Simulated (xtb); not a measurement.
**Frequency calculation, with input and output: C$_{3}$H$_{9}$FGe (part 2 of 2)**

The same run, continued: C$_{3}$H$_{9}$FGe; GFN2-xTB (xtb 6.7.1). The geometry was optimised with GFN2-xTB.

Geometry of the input (Å):
```
F  -1.4420  1.5969  2.2790
C  -1.2065  1.3919  0.9402
C  -0.2341  0.2385  0.7423
C  0.0398  -0.0064  -0.7353
Ge 1.3003  -1.4999  -1.0143
H  -0.8031  2.3308  0.5452
H  -2.1781  1.1828  0.4792
H  -0.6559  -0.6595  1.2009
H  0.6976  0.4706  1.2645
H  0.4477  0.8989  -1.1897
H  -0.8968  -0.2240  -1.2529
H  0.7619  -2.7689  -0.4399
H  2.6100  -1.2259  -0.3508
H  1.5593  -1.7259  -2.4684
```

**Output, continued**
```
 ---------------------------------------------------------------------------
     #   Z sym  total        # sym  WBO       # sym  WBO       # sym  WBO
 ---------------------------------------------------------------------------
     1   9 f    0.994 --     2 c    0.934
     2   6 c    3.897 --     3 c    1.001     6 h    0.972     7 h    0.972
                             1 f    0.934
     3   6 c    3.994 --     4 c    1.016     2 c    1.001     9 h    0.973
                             8 h    0.973
     4   6 c    3.989 --     3 c    1.016    10 h    0.965    11 h    0.965
                             5 ge   0.897
     5  32 ge   3.568 --     4 c    0.897    13 h    0.868    12 h    0.868
                            14 h    0.866
     6   1 h    0.998 --     2 c    0.972
     7   1 h    0.998 --     2 c    0.972
     8   1 h    0.997 --     3 c    0.973
     9   1 h    0.997 --     3 c    0.973
Molecule has the following symmetry elements: (sigma)
It seems to be the Cs point group
    10   1 h    0.999 --     4 c    0.965
    11   1 h    0.999 --     4 c    0.965
    12   1 h    1.000 --     5 ge   0.868
    13   1 h    1.000 --     5 ge   0.868
    14   1 h    0.997 --     5 ge   0.866
 ---------------------------------------------------------------------------

Topologies differ in total number of bonds
Writing topology from bond orders to xtbtopo.mol

molecular dipole:
                 x           y           z       tot (Debye)
 q only:        0.254      -0.260      -0.785
   full:        0.022       0.021      -0.819       2.082
molecular quadrupole (traceless):
                xx          xy          yy          xz          yz          zz
 q only:        1.800       1.200       1.755       3.538      -3.864      -3.555
  q+dip:        2.907       3.974       2.084       5.646      -6.106      -4.990
   full:        2.539       3.121       1.979       5.191      -5.651      -4.518

           -------------------------------------------------
          |               Frequency Printout                |
           -------------------------------------------------
 projected vibrational frequencies (cm⁻¹)
eigval :       -0.00    -0.00    -0.00     0.00     0.00     0.00
eigval :       82.60    89.37   120.65   131.12   253.78   383.67
eigval :      460.59   513.23   657.03   733.76   777.36   813.47
eigval :      859.72   863.13   981.00  1027.90  1060.36  1083.44
eigval :     1163.04  1201.21  1244.28  1264.57  1301.28  1351.77
eigval :     1454.89  1464.68  1483.87  2000.51  2086.21  2089.10
eigval :     2933.84  2943.06  2946.87  2963.68  2965.83  2976.26
 reduced masses (amu)
   1: 55.48   2: 42.06   3: 16.20   4: 27.38   5: 47.02   6: 21.25   7: 11.93   8:  5.52
   9: 22.36  10:  5.12  11: 24.35  12: 13.71  13:  3.20  14:  7.77  15: 15.44  16:  3.56
  17:  3.05  18:  3.13  19:  1.59  20:  1.72  21:  2.91  22: 13.18  23: 11.22  24:  8.56
  25:  4.24  26:  3.52  27:  3.04  28:  1.71  29:  3.69  30:  4.60  31:  1.89  32:  1.89
  33:  1.94  34:  1.35  35:  2.11  36:  2.10  37:  1.97  38:  1.44  39:  1.97  40:  1.49
  41:  2.03  42:  1.50
 IR intensities (km·mol⁻¹)
   1:  0.13   2:  0.15   3:  0.11   4:  1.58   5:  0.55   6:  1.64   7:  1.50   8:  2.32
   9:  2.81  10:  0.52  11:  0.50  12: 23.45  13: 39.13  14: 62.01  15: 47.59  16: 84.47
  17:396.63  18: 32.62  19: 83.31  20:115.80  21: 13.65  22: 43.43  23: 53.61  24:  3.24
  25: 15.23  26: 16.67  27:  0.16  28:  0.03  29:  4.07  30: 10.25  31:  0.07  32:  1.01
  33:  0.80  34:134.89  35:471.60  36:452.90  37: 18.91  38: 19.08  39: 22.09  40: 31.57
  41: 76.20  42: 38.25
 Raman intensities (Ä⁴*amu⁻¹)
   1:  0.00   2:  0.00   3:  0.00   4:  0.00   5:  0.00   6:  0.00   7:  0.00   8:  0.00
   9:  0.00  10:  0.00  11:  0.00  12:  0.00  13:  0.00  14:  0.00  15:  0.00  16:  0.00
  17:  0.00  18:  0.00  19:  0.00  20:  0.00  21:  0.00  22:  0.00  23:  0.00  24:  0.00
  25:  0.00  26:  0.00  27:  0.00  28:  0.00  29:  0.00  30:  0.00  31:  0.00  32:  0.00
  33:  0.00  34:  0.00  35:  0.00  36:  0.00  37:  0.00  38:  0.00  39:  0.00  40:  0.00
  41:  0.00  42:  0.00
 output can be read by thermo (or use thermo option).
 writing <g98.out> molden fake output.
 recommended (thermochemical) frequency scaling factor: 1.0
           -------------------------------------------------
          |             Thermodynamic Functions             |
           -------------------------------------------------

cs  symmetry found (for desy threshold:  0.30E+00) used in thermo

          ...................................................
          :                      SETUP                      :
          :.................................................:
          :  # frequencies                          36      :
          :  # imaginary freq.                       0      :
          :  linear?                             false      :
          :  only rotor calc.                    false      :
          :  symmetry                               cs      :
          :  rotational number                       1      :
          :  scaling factor                  1.0000000      :
          :  rotor cutoff                   50.0000000 cm⁻¹ :
          :  imag. cutoff                  -20.0000000 cm⁻¹ :
          :.................................................:

    mode    ω/cm⁻¹     T·S(HO)/kcal·mol⁻¹    T·S(FR)/kcal·mol⁻¹   T·S(vib)
   ------------------------------------------------------------------------
       1     82.60    -1.14138 ( 88.16%)    -0.90770 ( 11.84%)    -1.11371
       2     89.37    -1.09532 ( 91.08%)    -0.88435 (  8.92%)    -1.07649
       3    120.65    -0.92128 ( 97.13%)    -0.79551 (  2.87%)    -0.91768
       4    131.12    -0.87344 ( 97.93%)    -0.77085 (  2.07%)    -0.87131
       5    253.78    -0.50809 ( 99.85%)    -0.57527 (  0.15%)    -0.50819
   ------------------------------------------------------------------------

   temp. (K)  partition function   enthalpy   heat capacity  entropy
                                   cal/mol     cal/K/mol   cal/K/mol   J/K/mol
 298.15  VIB   105.                 3086.243     20.140     19.418
         ROT  0.265E+06              888.752      2.981     27.796
         INT  0.277E+08             3974.996     23.121     47.214
         TR   0.155E+28             1481.254      4.968     40.632
         TOT                        5456.2496    28.0889    87.8456   367.5459

       T/K    H(0)-H(T)+PV         H(T)/Eh          T*S/Eh         G(T)/Eh
   ------------------------------------------------------------------------
    298.15    0.869509E-02    0.115147E+00    0.417383E-01    0.734090E-01
   ------------------------------------------------------------------------

         :::::::::::::::::::::::::::::::::::::::::::::::::::::
         ::                  THERMODYNAMIC                  ::
         :::::::::::::::::::::::::::::::::::::::::::::::::::::
         :: total free energy         -17.582624412761 Eh   ::
         ::.................................................::
         :: total energy              -17.656033409168 Eh   ::
         :: zero point energy           0.106452182040 Eh   ::
         :: G(RRHO) w/o ZPVE           -0.033043185632 Eh   ::
         :: G(RRHO) contrib.            0.073408996407 Eh   ::
         :::::::::::::::::::::::::::::::::::::::::::::::::::::

           -------------------------------------------------
          | TOTAL ENERGY              -17.656033409168 Eh   |
          | TOTAL ENTHALPY            -17.540886139987 Eh   |
          | TOTAL FREE ENERGY         -17.582624412761 Eh   |
          | GRADIENT NORM               0.000024307195 Eh/α |
          | HOMO-LUMO GAP               8.144575240146 eV   |
           -------------------------------------------------

------------------------------------------------------------------------
------------------------------------------------------------------------
 total:
 *  cpu-time:     0 d,  0 h,  0 min,  1.144 sec
 * ratio c/w:     0.948 speedup
 SCF:
 *  cpu-time:     0 d,  0 h,  0 min,  0.017 sec
 * ratio c/w:     0.908 speedup
 analytical hessian:
 *  cpu-time:     0 d,  0 h,  0 min,  1.104 sec
 * ratio c/w:     0.957 speedup
```

**File vibspectrum**
```
$vibrational spectrum
#  mode     symmetry     wave number   IR intensity    selection rules
#                         cm**(-1)      (km*mol⁻¹)        IR
     1                      -0.00         0.00000          -
     2                      -0.00         0.00000          -
     3                      -0.00         0.00000          -
     4                       0.00         0.00000          -
     5                       0.00         0.00000          -
     6                       0.00         0.00000          -
     7        a             82.60         1.50106         YES
     8        a             89.37         2.32249         YES
     9        a            120.65         2.81051         YES
    10        a            131.12         0.52126         YES
    11        a            253.78         0.50457         YES
    12        a            383.67        23.44515         YES
    13        a            460.59        39.12720         YES
    14        a            513.23        62.00963         YES
    15        a            657.03        47.58777         YES
    16        a            733.76        84.47351         YES
    17        a            777.36       396.62759         YES
    18        a            813.47        32.62353         YES
    19        a            859.72        83.31217         YES
    20        a            863.13       115.79826         YES
    21        a            981.00        13.64874         YES
    22        a           1027.90        43.42843         YES
    23        a           1060.36        53.60785         YES
    24        a           1083.44         3.23520         YES
    25        a           1163.04        15.22724         YES
    26        a           1201.21        16.67261         YES
    27        a           1244.28         0.16259         YES
    28        a           1264.57         0.02654         YES
    29        a           1301.28         4.06821         YES
    30        a           1351.77        10.24920         YES
    31        a           1454.89         0.07206         YES
    32        a           1464.68         1.01081         YES
    33        a           1483.87         0.80041         YES
    34        a           2000.51       134.88664         YES
    35        a           2086.21       471.60484         YES
    36        a           2089.10       452.90430         YES
    37        a           2933.84        18.90887         YES
    38        a           2943.06        19.08221         YES
    39        a           2946.87        22.08656         YES
    40        a           2963.68        31.56931         YES
    41        a           2965.83        76.19593         YES
    42        a           2976.26        38.25050         YES
$end
```

**Standard error**
```
normal termination of xtb
```

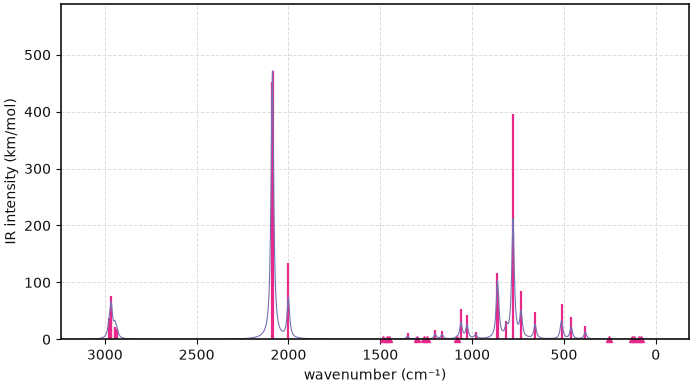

*Harmonic infrared spectrum, unscaled: sticks (degenerate modes added up, dark ones marked on the axis) with a Lorentzian envelope of 16 cm⁻¹ full width, scaled to the tallest stick.*

36 modes from 83 to 2976 cm⁻¹, none imaginary. The strongest line is at 2086 cm⁻¹ (472 km/mol).

**Results in brief**

| quantity | value |
| --- | --- |
| outcome | converged |
| electrons treated | 32 |
| total energy | −17.656033 hartree |
| dispersion energy | −0.007240 hartree |
| basis functions | 35 |
| HOMO | −11.53 eV |
| LUMO | −3.38 eV |
| zero-point energy | 0.106452 hartree |
| dipole moment | 2.08 D |
| wavenumbers, lowest and highest | 83 and 2976 cm⁻¹ |
| wall time | 1.3 s |
| peak memory | 0.071 GiB |

Hardware: one thread of Intel Xeon at 2.5 GHz (Skylake/Cascade Lake). The host was shared with other jobs.
